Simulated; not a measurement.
# Layer-resolved density of states of Si/Al(100)

The density of states of Si/Al(100), projected onto the atoms of each layer (LDA, 5 × 5 k-points in the plane). Symbols along the top name the layers, the dashed line is the Fermi level. The brightest or darkest 1 % of values share one colour.

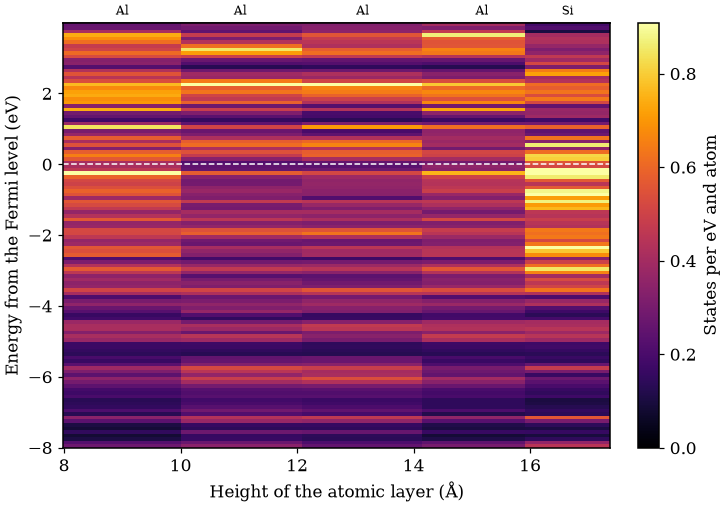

Within 1 eV of the Fermi level the Si layer at 16.6 Å (one atom a cell, where full layers have four) has the most states, 0.72 per eV and atom, and the Al layers at 11.0 and 13.1 Å the fewest, 0.38. There is one Si atom to 32.8 Å² of surface. Si sits on the upper face alone, in hollows; whether it would rather sit elsewhere isn't told here. The lower face is bare.

Values given without a source come from calculations.

The run (relaxation of atoms and DOS, LDA, Al16Si, 17 atoms, k-mesh 5×5×1, cutoff 420 eV) took 46 s on 4 threads of Arm Neoverse V2, shared host.
